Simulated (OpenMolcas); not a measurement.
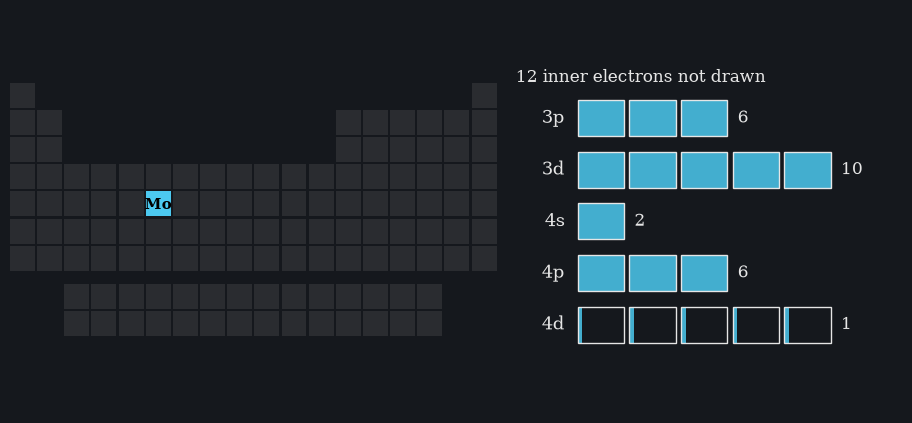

Fig. 1: Left, the place of molybdenum in the periodic table; right, the outer shells of the leading configuration of the lowest level: a box for each of the 2l + 1 orbitals, shaded by the share of the shell that is filled, with the electron count at the right.

# Multiconfigurational calculation for Mo⁵⁺ complex

System: Mo⁵⁺ with 6 ligands (Cl; octahedron, 2.37 Å), neutralised by 6 outer point charges of +0.17 e, whose field is part of the energies.
Method: state-averaged SS-CASPT2, IPEA shift 0.25, sigma2 shift 0.3 hartree, closed shells 4s 4p of the metal and the valence shells of the ligands correlated, active space 1 electron in the shell 4d, basis ANO-RCC-VDZP on the metal and ANO-RCC-VDZP on the ligands, DKH2 scalar Hamiltonian, spin-orbit coupling by RASSI with atomic mean-field integrals (OpenMolcas).

**Input file**
```
&GATEWAY
Coord
7

Mo 0.0 0.0 0.0
Cl 2.370000 0.000000 0.000000
Cl 0.000000 2.370000 0.000000
Cl -2.370000 0.000000 0.000000
Cl 0.000000 -2.370000 0.000000
Cl 0.000000 0.000000 2.370000
Cl 0.000000 0.000000 -2.370000
Basis=Mo.ANO-RCC-VDZP,Cl.ANO-RCC-VDZP
Group=XYZ
NoMove
AngMom=0.0 0.0 0.0
AMFI
RICD
XField
3 Angstrom 0
5.170000 0.000000 0.000000 0.166667
0.000000 5.170000 0.000000 0.166667
0.000000 0.000000 5.170000 0.166667
&SEWARD
&RASSCF
FileOrb=start.orb
Symmetry=1
Spin=2
nActEl=1 0 0
Inactive=36 36
Ras2=5 0
CIRoot=5 5 1
SDav=5
CIMx=300
Iter=150 100
PrWF=0.3
OrbListing=Nothing
MaxOrb=0
LevShft=1.0
>>> COPY $Project.JobIph JOB001
&RASSI
NrOfJobIphs=1 5
1 2 3 4 5
IphNames
JOB001
EJob
SpinOrbit
DIPRint=1.0
SOCoupling=1000.0
Subsets=2
Property=9
'ANGMOM' 1 'ANGMOM' 2 'ANGMOM' 3 'MLTPL  1' 1 'MLTPL  1' 2 'MLTPL  1' 3
'AMFI' 1 'AMFI' 2 'AMFI' 3
SOProperty=3
'ANGMOM' 1 'ANGMOM' 2 'ANGMOM' 3
>>> COPY JOB001 $Project.JobIph
&CASPT2
Multistate=5 1 2 3 4 5
NoMult
Frozen=23 21
IPEA=0.25
Sig2=0.3
MaxIter=60
WThr=0.0 0.3 0.05
PrWF=0.5
NoMix
```

The file start.orb holds starting orbitals from an earlier step. A driver script formed the levels outside the program, from RASSI's spin-orbit matrix and the CASPT2 energies (for multi-state variants, the effective Hamiltonian), averaged over the components of each term or state. The log and the time are those of the CASPT2 step.

Hardware: 1 thread of Intel Xeon (Granite Rapids), 64 GiB of memory available, shared host.

Command:
```bash
OMP_NUM_THREADS=1 MOLCAS_MEM=2457 MOLCAS_PROJECT=a pymolcas a.inp > a.log  # once for each step of the input, in one work folder
```

**Log (extracts)**
```
--- CASPT2 ---
Orbital specifications:
      -----------------------

      Symmetry species                           1   2
                                                ag  au
      Frozen orbitals                           23  21
      Inactive orbitals                         13  15
      Active orbitals                            5   0
      Secondary orbitals                        34  40
      Deleted orbitals                           0   0
      Number of basis functions                 75  76
Type of calculation                        SS-CASPT2
      Fock operator                              state-specific
      IPEA shift                                 0.25
      Real shift                                 0.00
      Imaginary shift                            0.00
      Sigma^2 regularizer                        0.30
      The input orbitals will be transformed to quasi-canonical
Reference energy:       -6811.5967809887
      E2 (Non-variational):      -1.3731491024
      Shift correction:          -0.0000600212
      E2 (Variational):          -1.3732091236
      Total energy:           -6812.9699901122
      Residual norm:              0.0000005246
      Reference weight:           0.62203
      Contributions to the CASPT2 correlation energy
      Active & Virtual Only:          0.0000000005
      One Inactive Excited:          -0.0723056567
      Two Inactive Excited:          -1.3008434463
Reference energy:       -6811.5967809886
      E2 (Non-variational):      -1.3731570155
      Shift correction:          -0.0000602722
      E2 (Variational):          -1.3732172877
      Total energy:           -6812.9699982763
      Residual norm:              0.0000005248
      Reference weight:           0.62202
      Contributions to the CASPT2 correlation energy
      Active & Virtual Only:          0.0000000005
      One Inactive Excited:          -0.0722989444
      Two Inactive Excited:          -1.3008580716
::    CASPT2 Root  1     Total energy:  -6812.96999011
::    CASPT2 Root  2     Total energy:  -6812.96999828
::    CASPT2 Root  3     Total energy:  -6812.96998446
::    CASPT2 Root  4     Total energy:  -6812.83888983
::    CASPT2 Root  5     Total energy:  -6812.83892186
```

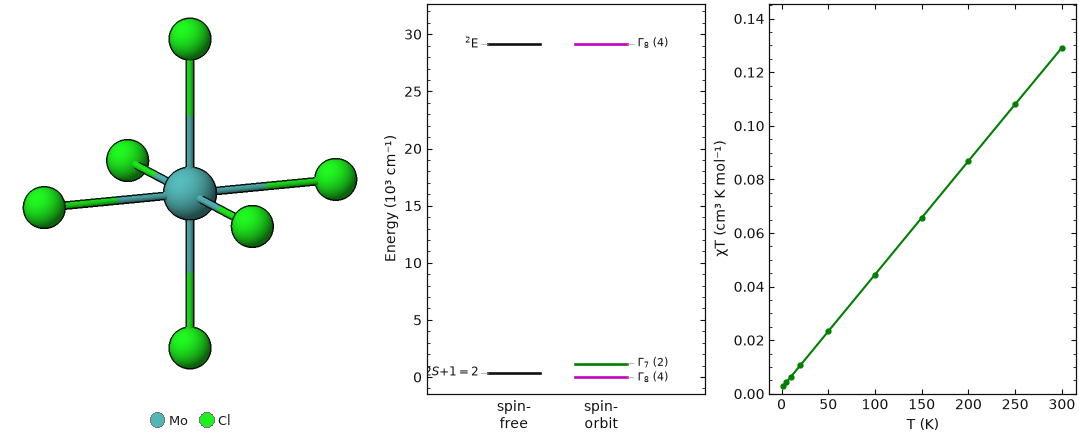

Fig. 2: Mo⁵⁺ (4d) with 6 ligands, Cl⁻, at 2.37 Å (arrangement: octahedron, Oh), neutralised by outer point charges of +0.17 e, and its levels and susceptibility. Labels give the representation in O, Td, D4 or D3 as the site allows (double group for half-integer spin) where it could be assigned and, in brackets, the degeneracy; spin-free states, where drawn, share the zero of the spin-orbit levels. Powder susceptibility by Van Vleck's formula. The ground level is Γ₈, 4-fold degenerate, 100 % from states of spin multiplicity 2. The next level lies at 1,140 cm⁻¹ (Γ₇). A ligand-field fit to the spin-free states gives |10Dq| = 28,800 cm⁻¹. χT is close to 0 cm³ K mol⁻¹ at 2 K and 0.129 at 300 K, an effective moment of 1.02 μB.

**Results in brief**

| quantity | value |
| --- | --- |
| outcome | converged |
| energy of the lowest spin-free term | −6812.96999 hartree |
| energy of the lowest spin-orbit level | −6812.97178 hartree |
| CASPT2 correlation energy | −1.3732 hartree |
| largest spread among components of a term | 7.0 cm⁻¹ |
| lowest reference weight | 0.621 |
| wall time | 12 s |

**Notes**

Caveats: covalent bonds, ligand orbitals missing from the active space; distances are set from ionic radii, not optimised.
